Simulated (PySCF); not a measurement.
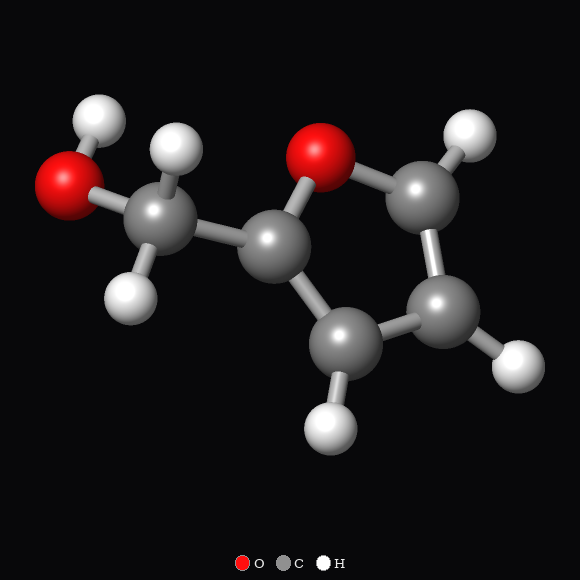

(Drawn from a calculation with PySCF.)

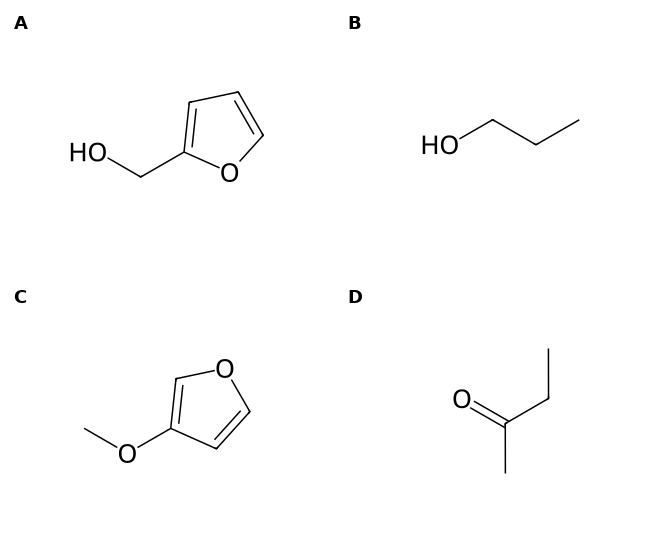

**Which structural formula matches the 3D model?**

A, `OCc1ccco1`.

Cost: 4 timed runs behind this (inputs of 12 to 13 atoms) took 14 to 69 s of wall time each, on one thread (processor not recorded).
